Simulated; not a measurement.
# Stretching a chain: zigzag Pb chain

Runs of a zigzag Pb chain, by PBE; each point is a run of its own. Spin–orbit coupling is left out, which changes the bands of Pb strongly.

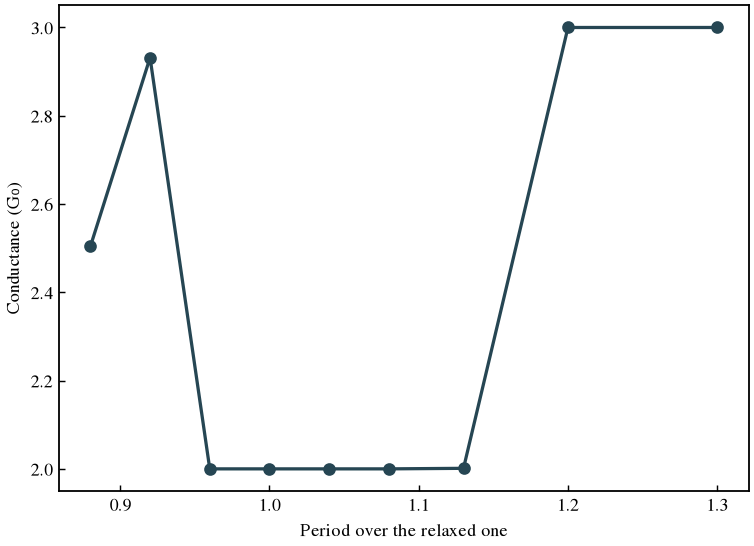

At the relaxed period the conductance is 2.00 G₀; squeezed to 0.88 of it the chain has 2.50 and drawn out to 1.30 it has 3.00. The sizes of the chain's magnetic moments add up to 0.7 μB a cell at 0.88 and 0.0 at 1.3. They change most between 0.88 and 0.92, from 0.7 to 0.0 μB, where the conductance goes from 2.50 to 2.93 G₀; runs started from other moments may change elsewhere. The atoms stay evenly spaced along the axis here, where a real chain might bend, pair up or break. The values count the open channels of a perfect chain, without contacts. Thermal smearing or an odd number of channels over both spins keeps some of them from being whole numbers.

| Period over the relaxed one | Conductance (G₀) |
| --- | --- |
| 0.88 | 2.50 |
| 0.92 | 2.93 |
| 0.96 | 2.00 |
| 1 | 2.00 |
| 1.04 | 2.00 |
| 1.08 | 2.00 |
| 1.13 | 2.00 |
| 1.2 | 3.00 |
| 1.3 | 3.00 |

Values given without a source come from calculations.

Wall times in the study that this comes from, which may hold more runs than are used here (SCF and transmission, PBE, spin-polarised, Pb, 2 atoms, cutoff 420 eV), all on 4 threads of Arm Neoverse V1, shared host:

| k-mesh | runs | wall time |
| --- | --- | --- |
| 1×1×19 | 1 | 87 s |
| 1×1×18 | 2 | 59 to 80 s each |
| 1×1×17 | 1 | 82 s |
| 1×1×16 | 2 | 67 to 70 s each |
| 1×1×15 | 1 | 56 s |
| 1×1×14 | 1 | 44 s |
| 1×1×13 | 1 | 40 s |
